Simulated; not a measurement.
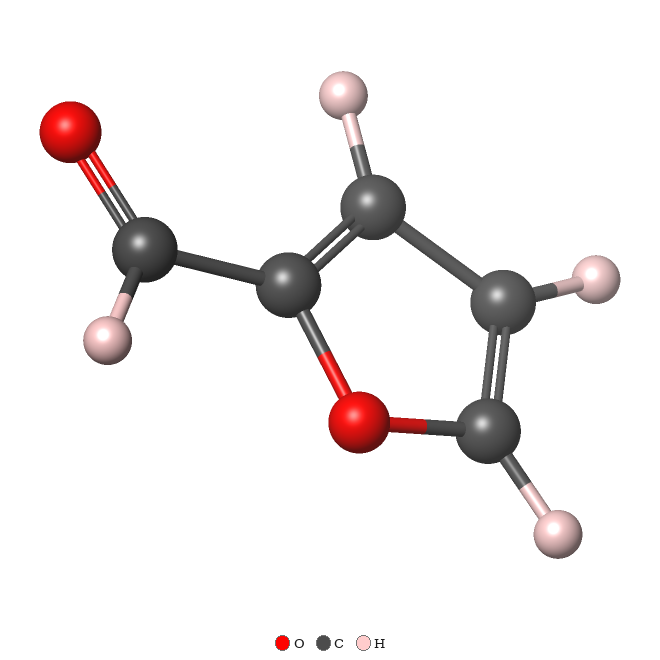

Computed geometry: PBE0-D4/def2-TZVP optimisation. Program: an electronic-structure code.

At this fixed geometry, give dipole (D), HOMO–LUMO gap (eV) at these levels: B3LYP-D4/def2-TZVPP; PBE-D4/def2-TZVPP; r2SCAN-D4/def2-TZVPP; ωB97M-V/def2-TZVPP.

```
               level  dipole (D)  HOMO–LUMO gap (eV)
 B3LYP-D4/def2-TZVPP        3.68                5.03
   PBE-D4/def2-TZVPP        3.62                3.19
r2SCAN-D4/def2-TZVPP        3.72                3.63
  ωB97M-V/def2-TZVPP        3.47                9.60
```

Cost: 4 timed runs behind this (inputs of 11 atoms) took 3.5 to 16 s of wall time each, on 4 threads of Arm Neoverse V1. The hosts were shared, and the program was a development build.
